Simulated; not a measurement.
C₂H₆Ge

The calculation's input:

```
crystal:
  periodic: [false, false, false]
  atoms:
    - {symbol: C, position_ang: [-0.213768, -0.425190, -0.861862]}
    - {symbol: C, position_ang: [0.970467, 0.172114, -0.110298]}
    - {symbol: Ge, position_ang: [-0.683029, 0.223123, 0.908427]}
    - {symbol: H, position_ang: [-0.584341, 0.129114, -1.716997]}
    - {symbol: H, position_ang: [-0.205714, -1.497814, -1.020718]}
    - {symbol: H, position_ang: [1.743374, -0.514759, 0.216255]}
    - {symbol: H, position_ang: [1.364730, 1.112136, -0.480085]}
    - {symbol: H, position_ang: [-1.424077, 1.548135, 1.023125]}
    - {symbol: H, position_ang: [-0.879241, -0.793060, 2.025051]}
basis:
  gaussian: {orbitals: def2-TZVPP}
hamiltonian: {xc: pbe0, dispersion: d4}
output: {orbitals: {seedname: orbitals}}
```

Launched as:

```sh
dft run in.yaml --threads 2 --pin off --events-out ev --progress --plain --max-ram 4352MiB
```

Geometry: PBE0-D4/def2-TZVP.

The calculation used an electronic-structure code, RKS PBE0-D4/def2-TZVPP.

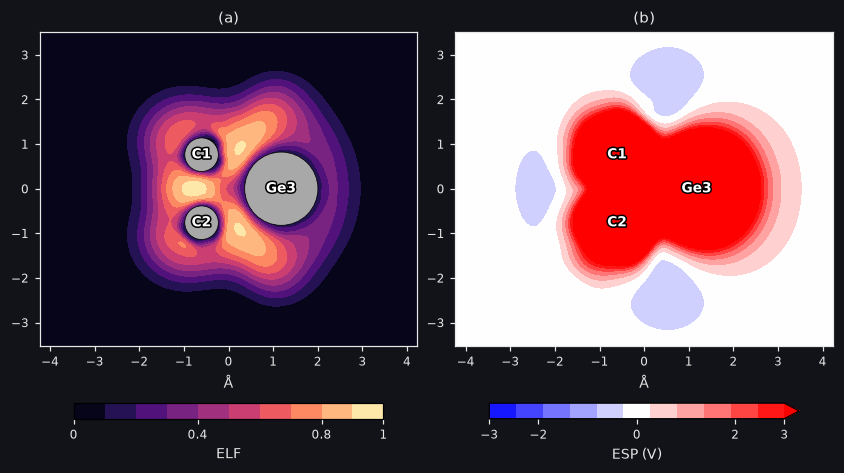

Figure 1. (a) electron localisation function; (b) electrostatic potential on the plane of atoms C2, C1 and Ge3. Grey discs cover the atomic cores in the ELF map.

What do the fields say about this system?

The plane passes through C and Ge nuclei.
C–C (1.52 Å): the ELF peaks at about 0.95 between the atoms: a covalent bond.
C–Ge (1.94 Å): the ELF peaks at about 0.80 in the valence shell of C, 0.7 Å from its nucleus, and is about 0.50 at the midpoint.
In this plane, outside the dense part of the molecule, the potential is most negative (−0.7 V) near C1 and C2.

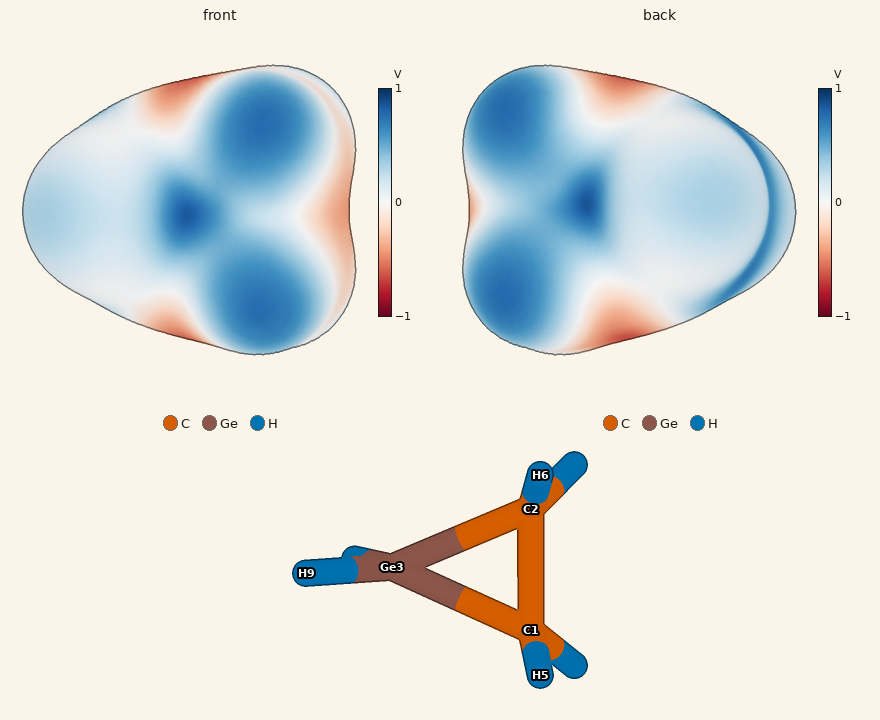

Figure 2. The electrostatic potential painted on the density surface at 0.002 e/bohr³, seen from the front and from behind; red is negative and blue positive. The bare structure is drawn below in the same view.

Which sites attract a positive test charge, and which a negative one?

A positive charge is drawn to the negative regions and a negative charge to the positive ones. The most negative region (about −0.6 V) lies over C1 and C2, the most positive (about +0.8 V) over the Ge and H atoms.

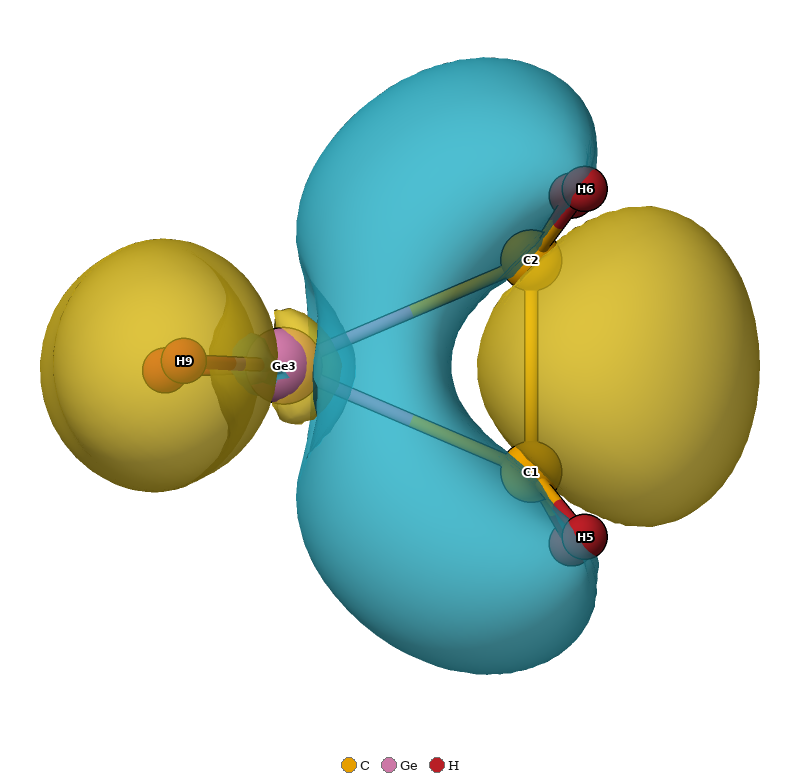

Figure 3. The HOMO−1 at ±0.08 Å⁻³ᐟ² (yellow and cyan are the two phases), seen at a tilt.

Describe this orbital and give its energy.

Its weight (Hirshfeld) is mainly on C1 (about 30 %), C2 (about 30 %) and Ge3 (about 20 %). Its energy is −8.61 eV.

Timing: the PBE0-D4/def2-TZVPP single point behind this (9 atoms in its input) took 3.2 s of wall time on 2 threads of Arm Neoverse V1. The host was shared with other jobs. The program was a development build.
